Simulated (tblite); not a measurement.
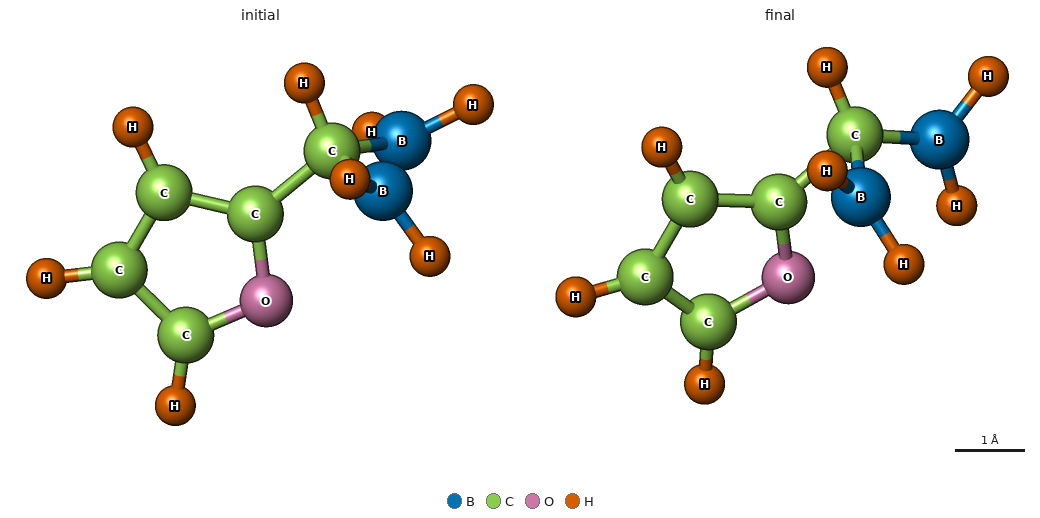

The structure of C₅H₈B₂O before (left) and after (right) a relaxation, at one scale.

A ball-and-stick model, seen from a free direction.

Method: GFN2-xTB geometry optimisation, gas phase in tblite 0.8.0. 

Question: What changed between the two?

Answer: The energy falls by 62.5 kJ/mol in 111 geometry steps. The atom that moves furthest after the best rigid fit is an H atom (1.51 Å). By element the largest moves are H 1.51 Å, B 0.68 Å, O 0.58 Å, C 0.46 Å. Some distances before and after: B–C 2.530 → 1.904 Å, B–C 1.589 → 1.537 Å, C–C 1.370 → 1.408 Å, C–O 1.309 → 1.336 Å. Bond angles that change, for instance: B–C–C 109.4° → 75.9°, B–C–C 109.7° → 120.3°, B–C–H 108.8° → 117.1°. Among other motions, torsion angles change about C–C by about 35°. The run took 0.43 s on 1 thread of AMD EPYC 9R45 96-Core Processor, with other jobs on the host.
